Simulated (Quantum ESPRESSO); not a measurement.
# Bands of SnI₂ along high-symmetry lines

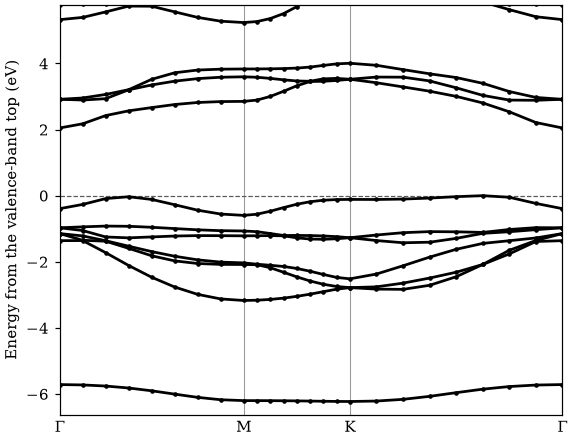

A single layer of SnI₂ with a hexagonal cell, 3.7 Å from its lowest to its highest nuclei, with a = 4.579 Å in the plane. These bands were calculated in Quantum ESPRESSO with the PBE functional (a plane-wave cutoff of 1143 eV). Dots are the computed points. Zero is the top of the valence band.

Along this path the valence-band top lies between Γ and K (about 37 % of the way from Γ) and the conduction-band bottom at Γ. That makes an indirect gap of 2.05 eV. Vertical transitions start at 2.44 eV, between Γ and M (about 13 % of the way from Γ). The uppermost valence band stands alone and spans 0.6 eV. A gap of 0.3 eV parts them from the next set. Gaps from PBE tend to fall short of measured ones, often by a third or more. Spin–orbit coupling is left out.

```
point  highest filled (eV)  lowest empty (eV)  difference (eV)
    Γ                −0.39               2.05             2.44
    M                −0.60               2.85             3.45
    K                −0.11               3.52             3.64
```

Wall times in the study that this comes from, which may hold more runs than are used here (Quantum ESPRESSO's pw.x, PBE, SnI2, 3 atoms, cutoff 84 Ry), all on 8 MPI ranks of Arm Neoverse V2, shared host:

| run | k-mesh | wall time |
| --- | --- | --- |
| SCF | 9×9×1 | 43 s |
| bands at fixed density | – | 19 s |

Each time is that of one step. Some steps read the files of earlier runs, which need not all be listed here.

[This study's Quantum ESPRESSO runs used version 7.5.]
